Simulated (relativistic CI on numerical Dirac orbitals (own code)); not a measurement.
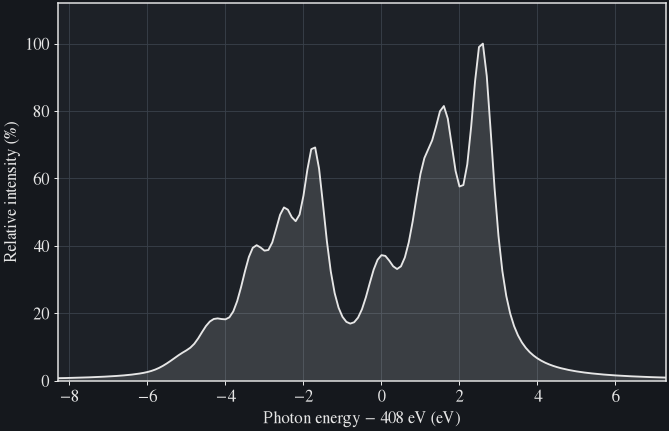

L₂,₃ X-ray absorption of Sc³⁺, [Ar], in a field of D4h symmetry with 10Dq = 12,150, Ds = 2,360, Dt = 20 cm⁻¹. Multiplet model: relativistic Dirac–Coulomb–Breit theory, one configuration a step, Slater integrals scaled by 0.7, 10 K, Voigt broadening (Lorentzian 0.6 eV, Gaussian 0.3 eV full widths), computed with a radial Dirac CI code.

### What does the spectrum show?

The main maxima lie at 404.8 eV (40), 405.5 eV (51), 406.3 eV (69), 408.0 eV (37), 409.6 eV (81) and 410.6 eV (100), heights in % of the largest; the centroid is at 408.0 eV. The ground state has S = 0.00.

Known limits: free-ion energies, so absolute edge positions are off by a few eV from solids.
